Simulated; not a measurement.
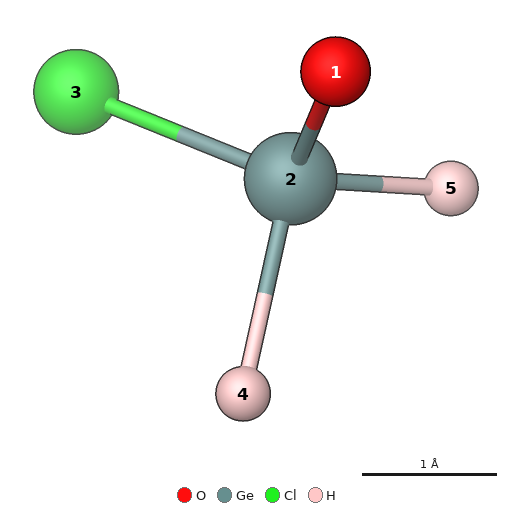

The picture comes from a calculation with the program.

Orthographic view. Distant atoms are faded towards the background colour. Charge 0, doublet. Geometry: atoms displaced at random (about 0.12 Å) from a stationary point of PBE0-D4.

Give the geometry as a Z-matrix, atoms in numerical order, with these reference atoms: 2 to 1; 3 to 2, 1; 4 to 2, 1, 3; 5 to 2, 4, 1.

```
O  
Ge   1   1.777
Cl   2   2.032   1   117.3
H    2   1.699   1   105.4   3  -116.5
H    2   1.428   4   104.7   1   115.3
```

The PBE-D4/def2-TZVPP run behind this (5 atoms in its input) took 4.4 s (wall time) on 4 threads (processor not recorded). The program was a development build.
